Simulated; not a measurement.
# The potential across eight layers of KCl(001)

A slab of eight layers of KCl(001) between vacuum on both sides (PBE, 6 × 6 k-points in the plane). The curve is the electrostatic potential energy of an electron, averaged over planes parallel to the surface; zero is the valence edge.

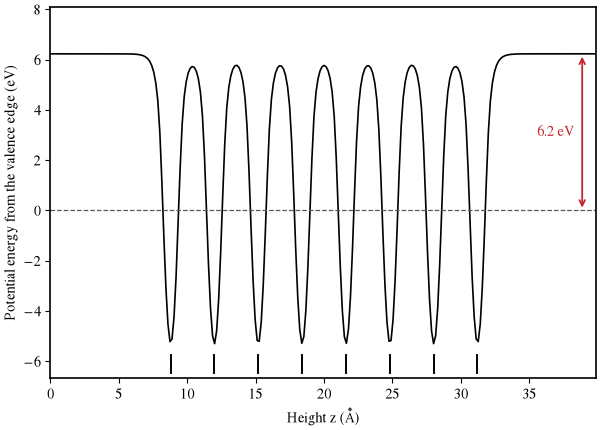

Away from the slab the potential is flat, and its height above the valence edge is the ionisation energy: 6.2 eV on both faces. The ticks at the foot mark the eight atomic layers, 22.4 Å from the first to the last. Near the atoms the curve depends on how their cores are smoothed; only its flat parts count here. PBE puts the valence edge too high as a rule, so measured ionisation energies tend to be larger.

Values given without a source come from calculations.

Cost of the run (SCF and DOS, PBE, KCl, 16 atoms, k-mesh 6×6×1, cutoff 420 eV): 9.5 s of wall time on 8 threads of Arm Neoverse V2, shared host.
